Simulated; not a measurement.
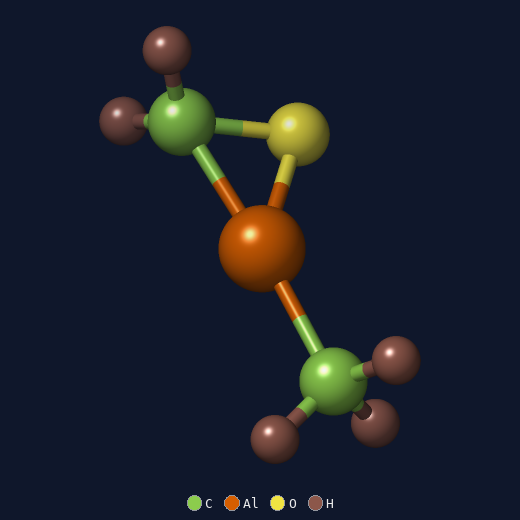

Figure made from data computed with an electronic-structure code.

A ball-and-stick model of a molecule.

Count the atoms of each element.

C₂H₅AlO, 9 atoms: 2 carbon, 5 hydrogen, 1 aluminium and 1 oxygen.

Count the bonded pairs by element.

5 C–H, 2 C–Al, 1 C–O, 1 Al–O. Sticks follow a distance rule.

The run behind this (9 atoms in its input) took 10 s of wall time on 2 threads of Intel Xeon Platinum 8488C. The host was shared with other jobs. The program was a development build.
